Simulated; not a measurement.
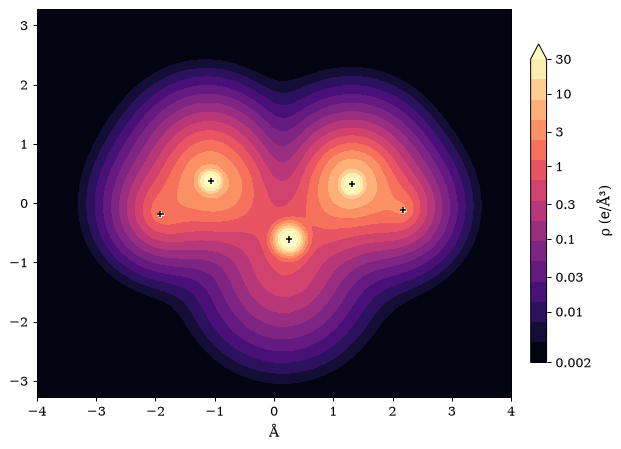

The electron density on a plane through atoms (crosses mark nuclei in the plane).

Computed with RKS PBE0-D4/def2-TZVPP.

Candidates:
A. H5NOSi···CH4
B. BF2H4NO···H2
C. AlCl3H2O2

### Which system is this?

Candidate B: BF2H4NO···H2 on the plane of atoms B1, O6 and H9, which holds B, O, N and H. B–O (1.41 Å): ρ is about 1.9 e/Å³ halfway. B–N (1.66 Å): ρ at the midpoint is about 1.2 e/Å³.

Run times: 3 timed runs behind this (PBE0-D4/def2-TZVPP) took 2.4 to 5.5 s of wall time each, on 4 to 8 threads of Arm Neoverse V1 or Intel Xeon at 2.5 GHz. Shared hosts; development build.
